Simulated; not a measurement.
# SiC (F-43m): C_i (6-fold void), q = −2, part 2 of 2

Aim: the structure, spin and electronic states of C_i (6-fold void) in SiC (F-43m) with charge −2. The model is a cell of 54 host atoms with 1 C put in.

Plane-wave PAW DFT, r2SCAN; relaxation and single points of a defect supercell at fixed charge in a uniform background.

So far: The structure; Geometry, r2SCAN.

### 2. Geometry, r2SCAN (continued)

Level of this step: plane-wave PAW DFT, r2SCAN; relaxation of all atoms of a defect supercell at fixed charge in a uniform background.

The steps of the relaxation:

```tsv
step	energy less that of the first step (eV)	largest force component (eV/Å)
1	0.0000	5.0821
2	-1.6860	3.1403
3	-2.7133	1.5392
4	-3.4908	1.9610
5	-4.0339	1.7697
6	-4.6086	1.3091
7	-4.9102	2.1407
8	-5.4191	0.6826
9	-5.4538	1.4454
10	-5.5058	2.8141
11	-5.7433	0.9190
12	-5.8224	0.2450
13	-5.8255	0.2061
14	-5.8030	0.7350
15	-5.8274	0.1843
16	-5.8289	0.0422
17	-5.8292	0.0526
18	-5.8294	0.0094
```

Relaxation step 14 was tried and not accepted.

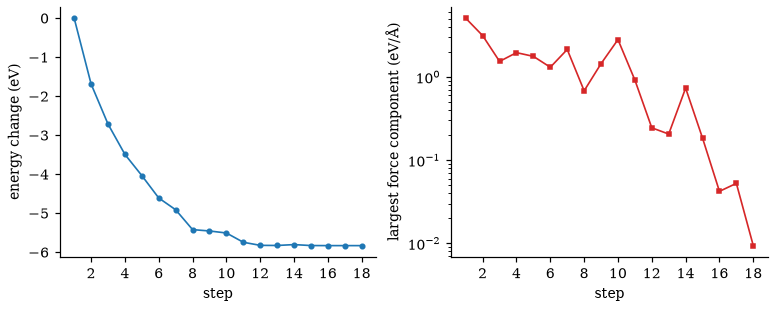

Energy and largest force along the relaxation.

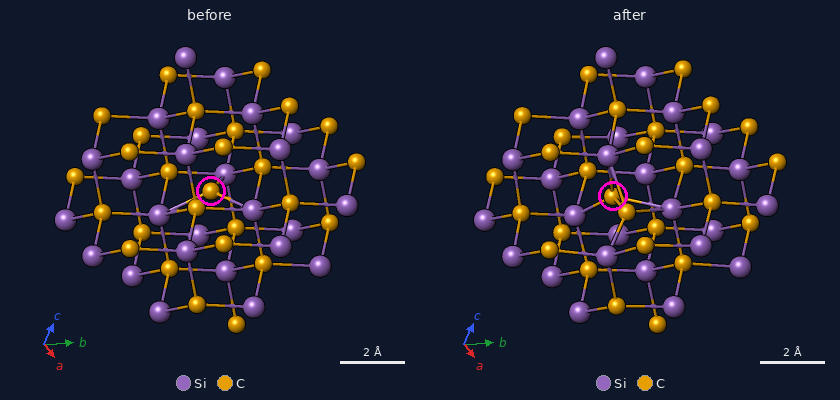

Before and after: the atoms that start within 5 Å of the centre. C55, which moves most, is ringed if it is among them.

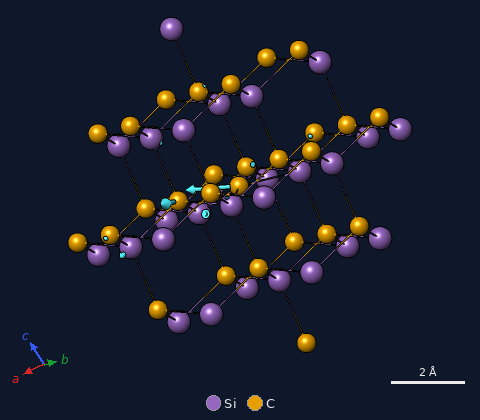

Displacements in the relaxation from the typed sites near the centre, exaggerated, the mean shift taken out; the longest in the cell stands for 1.16 Å.

The atoms that moved most (Å, from the sites as typed, ahead of the random displacement, the mean shift of all atoms taken out):

```tsv
atom	dx	dy	dz	length
C55	-0.415	1.088	0.017	1.164
C24	0.180	0.468	0.488	0.700
Si23	-0.122	-0.194	-0.174	0.288
Si41	-0.086	0.122	0.142	0.206
C6	-0.008	-0.111	-0.091	0.144
Si19	0.004	-0.085	0.048	0.098
C42	0.001	0.047	0.067	0.081
Si29	0.004	0.028	-0.065	0.071
```

The largest force component ends at 0.0094 eV/Å, within the tolerance of 0.02 eV/Å. The energy fell by 5.83 eV, counted from the randomly displaced start.

Neighbours of C55 at the end:

```tsv
atom	distance (Å)
C24	1.436
Si23	1.698
Si19	1.897
Si29	1.897
C6	2.469
C2	2.735
C12	2.736
Si41	2.807
```

Among the bonds that opened: C24–Si23 1.89 to 2.84 Å.

Among the atoms that came to bonding distance: Si19–C55 1.90 Å (from 2.83); C24–C55 1.44 Å (from 1.81).

### 3. Single point on the relaxed structure

This run also reports how far each state near the gap is spread.

qm2.point/input.yaml

```yaml
crystal:
  checkpoint: "../qm2.relax.run"
  host: checkpoint
total_charge: -2
basis:
  ecutwfc: 500
  xc_grid: 2
hamiltonian:
  xc: r2scan
kpoints:
  mp_grid: { grid: [2, 2, 2], shift: [0.5, 0.5, 0.5] }
scf:
  occupations: { method: fixed }
  max_iter: 60
output:
  forces: true
  eigenvalues: true
  charged_corrections:
    epsilon: 7.01
    static_epsilon: 10.34
    defect_position: [0.208333, 0.208333, 0.708333]
  eigenstates: { localisation: true }
  populations: true
  band_densities: [{ bands: [v1, v1] }, { bands: [c1, c1] }]
  write_density: true
  write_potential: true
  volumetric_format: npy
  elf: true
checkpoint:
  read: "../qm2.relax.run"
  write: "../qm2.point.run"
  compress: false
  write_wavefunctions: false
  write_every: 100000
```

The run is started by

```sh
> dft run input.yaml --threads 4 --pin off --max-ram 7536MiB --backend cpu --events-out ev --progress --plain --runs-dir out
```

Numbers of over 12 decimals in the logs are rounded to 6 here.

Output:

```text
[...]
crystal.checkpoint: the structure is that of <dir>, a `relax` run, at its step 18: its result, under r2scan at a charge of -2 e; 55 atoms read, 0 with a starting moment; crystal.structure_sha256 for this input is
[...]
Crystal: 55 atoms, lattice volume = 558.130 Å³
Basis set: ecut = 500 eV, 14163 PW (Γ), exchange–correlation on 144×144×144 points (8 copies of the dense FFT grid, shifted against one another)
Bands: 166, of which v1, the nominal top of the filled ones, is band 111 counted from 1 (110 counted from 0)
Symmetry: 1 space group operations
[...]
k-points: 4 of 8 (time reversal used)
[...]
SCF iter   1: F=—  HF=-24287.273354 eV  |F-HF|=—  |Δ(HF+E_count)|=         —  Δρ=1.72e-6  dr2=1.21e-8  dr2_τ=6.90e-10  ethr=1.73e-11  ⟨swp⟩=3.0  Hψ=1551  notcnv=0
[...]
SCF iter   2: F=-24287.273354 eV  HF=-24287.273354 eV  |F-HF|=3.01e-9  |Δ(HF+E_count)|=   4.89e-9  Δρ=1.09e-6  dr2=4.77e-9  dr2_τ=9.91e-11  ethr=5.46e-12  ⟨swp⟩=7.8  Hψ=3215  notcnv=0
SCF 1 converged in 2 iterations: F = -24287.273354 eV  dr2 = 4.77e-9
[...]
SCF converged after 2 iterations
Free energy (F): -24287.273354 eV
[...]
Internal energy: -24287.273354 eV  (E = F + TS)
E sigma→0 (E₀):  -24287.273354 eV
Fermi energy:    11.556014 eV
[...]
--- Forces (eV/Å), atoms counted from 1 ---
  atom   1  Si     0.00298178     0.00291917     0.00058017
  atom   2  C     -0.00628543    -0.00253156     0.00085931
  [... 3 atoms left out ...]
  atom   6  C     -0.00227533     0.00942662     0.00626753
  [... 4 atoms left out ...]
  atom  11  Si     0.00529518    -0.00080308     0.00388073
  atom  12  C     -0.00600611     0.00142633    -0.00200360
  [... 6 atoms left out ...]
  atom  19  Si     0.00020240    -0.00433941    -0.00282065
  [... 3 atoms left out ...]
  atom  23  Si     0.00841029    -0.00170493    -0.00483098
  atom  24  C      0.00039456     0.00257828     0.00018065
  [... 3 atoms left out ...]
  atom  28  C     -0.00017595     0.00070712    -0.00125612
  atom  29  Si     0.00097412    -0.00235649    -0.00660004
  [... 25 atoms left out ...]
  atom  55  C     -0.00687101     0.00066785     0.00814665
  max |Σ_I F_I| component: 8.83e-3 eV/Å
--- Charged-cell corrections in eV (Makov–Payne, q = -2.000 e, ε = 7.010 of the electrons, 10.340 with the ions) ---
[...]
E_corr1          = +1.441202  (monopole, q²α_M/2εL)
  F Makov-Payne    = n/a  (the rows are of the electrons' constant alone; dft place-levels tells what screens the charge)
[...]
--- Band table (eV) ---
[...]
[... further k-points left out ...]
--- Löwdin populations: 55 sites ---
  site symbol       q [e]
     0     Si      2.9149
     1      C      5.0416
  [... 3 atoms left out ...]
     5      C      5.0454
  [... 4 atoms left out ...]
    10     Si      2.9149
    11      C      5.0415
  [... 6 atoms left out ...]
    18     Si      2.8401
  [... 3 atoms left out ...]
    22     Si      2.9142
    23      C      4.8408
  [... 3 atoms left out ...]
    27      C      5.0270
    28     Si      2.8402
  [... 25 atoms left out ...]
    54      C      4.8281
  spilling = 0.011483 (of n_electrons = 222.000000)
--- Band densities, each state counted as filled ---
  window                                       electrons  max residual (eV)  cut levels
  bands: [v1, v1]                               2.000000             2.7e-9           0
  bands: [c1, c1]                               2.000000             2.5e-5           0
```

Elapsed: 23 s, on 4 threads of Arm Neoverse V2, shared host; peak memory 2.4 GiB.

From eigenstates.tsv, first k-point; energies on the run's zero. The participation number counts the atoms that a state is spread over, of 55; bands count from 0.

```tsv
spin	band	energy (eV)	occupation	participation	largest share on	share
both	105	8.758	2.00	39.7	C52	0.04
both	106	9.247	2.00	39.7	C4	0.03
both	107	9.279	2.00	39.8	C42	0.05
both	108	9.884	2.00	9.6	C55	0.18
both	109	10.848	2.00	9.7	C55	0.21
both	110	11.098	2.00	8.3	C55	0.24
both	111	12.215	0.00	51.1	Si23	0.03
both	112	12.349	0.00	50.0	Si15	0.03
both	113	12.606	0.00	46.2	Si33	0.04
both	114	12.930	0.00	48.5	Si23	0.04
both	115	13.035	0.00	51.7	Si23	0.03
```

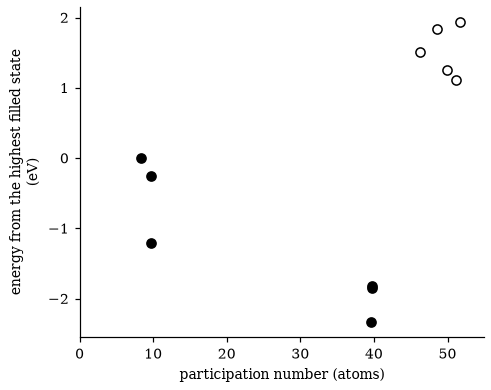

States next to the filling edge at the first k-point: energy against spread. Filled marks are occupied, open marks empty.

Under r2SCAN at the first k-point of a 2×2×2 shifted mesh, the highest filled state is spread over 8 of 55 atoms, and the lowest empty one, 1.12 eV above it, is spread over 51 of 55 atoms.

Valence electrons by atom (Löwdin), nearest atoms first, with the excess over far atoms of the same element, which can also hold differences between inequivalent host sites (the log counts sites from 0):

```tsv
atom	distance from the centre (Å)	electrons	excess
C55	1.17	4.828	-0.215
Si29	1.75	2.840	-0.082
Si11	1.80	2.915	-0.008
C12	1.86	5.042	-0.002
C6	1.93	5.045	0.002
Si23	1.94	2.914	-0.008
C24	2.37	4.841	-0.202
Si19	2.75	2.840	-0.082
```

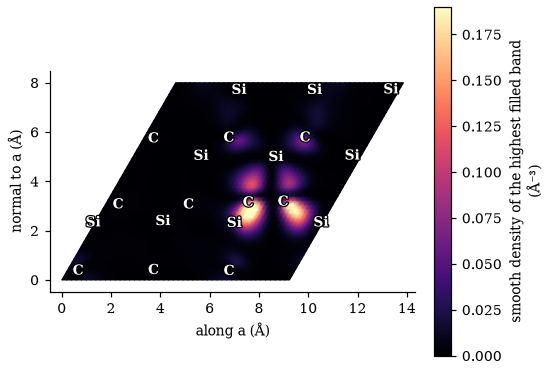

Smooth density of the highest filled band in the ab plane at fractional z = 0.708, through the centre, with atoms of Si and C within 0.45 Å of it.

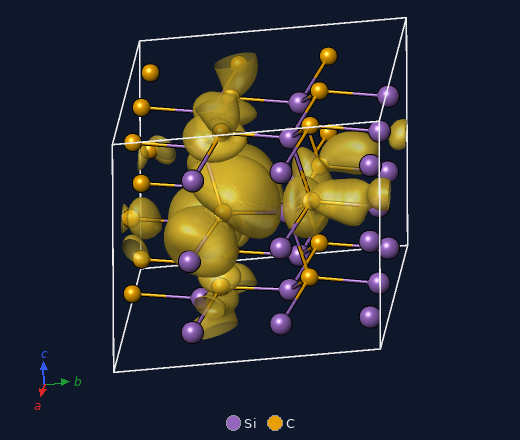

Surface of smooth density of the highest filled band = 0.0087 Å⁻³, which holds about 70 % of the integral of its size. Bonds to atoms that aren't drawn are left out.

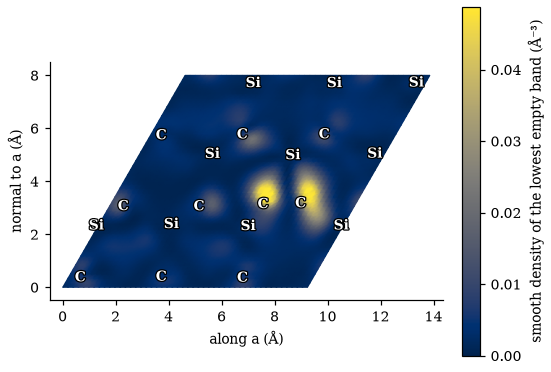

Smooth density of the lowest empty band in the ab plane at fractional z = 0.708, through the centre, with atoms of Si and C within 0.45 Å of it.

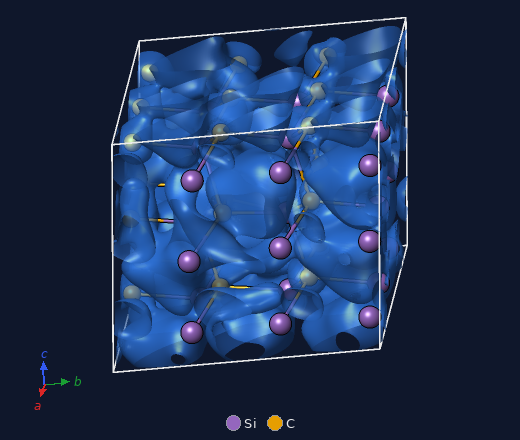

Surface of smooth density of the lowest empty band = 0.0034 Å⁻³, which holds about 70 % of the integral of its size. Bonds to atoms that aren't drawn are left out.

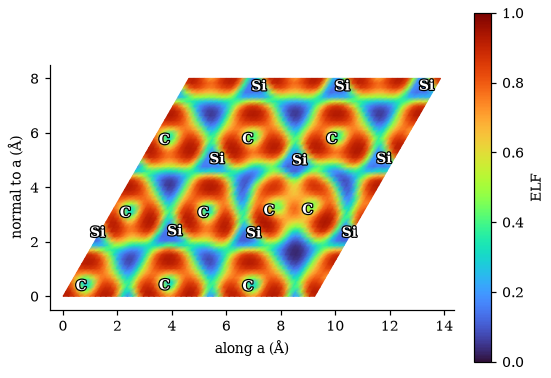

ELF in the ab plane at fractional z = 0.708, through the centre, with atoms of Si and C within 0.45 Å of it. It is the smooth field of the valence electrons, not physical close to the nuclei.

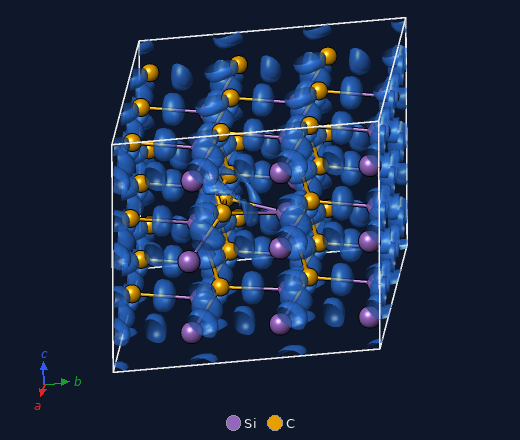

Surface of ELF = 0.85. Bonds to atoms that aren't drawn are left out.

### 4. Results

- charge: −2
- total moment: none, the run has no spin polarisation
- energy gained in the first finished relaxation of this state as set up: 5.83 eV, from the start as set up
- largest displacement from the places given at the start: 1.16 Å
- neighbours of C55: C 1.44, Si 1.70, Si 1.90, Si 1.90, C 2.47, C 2.74, C 2.74 Å
- highest filled state at the first k-point: spread over 8 of 55 atoms
- lowest empty state at the first k-point: 1.12 eV above it, spread over 51 of 55 atoms

What this shows: At charge −2 the cell relaxes by 5.83 eV from its start (a figure that depends in part on that start) in its first finished relaxation; after the last one (r2SCAN) atoms stand up to 1.16 Å from the places given at the start; at the first k-point the highest filled state is spread over 8 of 55 atoms and the lowest empty one lies 1.12 eV above it. The energy fell by 5.829 eV from the randomly displaced start; against the sites as typed, C55 ends farthest off, by 1.16 Å, once the mean shift is taken out. C55 ends 1.17 Å from where it was put, so the defect's name tells the start alone. Limits: r2SCAN makes the gap too small and tends to spread out bound carriers.

[Logs are printed without paths, hosts, clocks, repeated set-up lines and the standing remarks that a program may print on its own settings, such as how far it seeks lower states.]

[Hosts, paths, dates, database ids (printed as entryN), source tags and the programs' standing remarks are cut or masked in the printed files.]

[A defect's name tells the site on which it was built; relaxed atoms can leave that site.]

[For some hosts the program warned that the k-mesh of the response run may be too coarse for force constants and the static dielectric constant; such warnings are not shown here.]
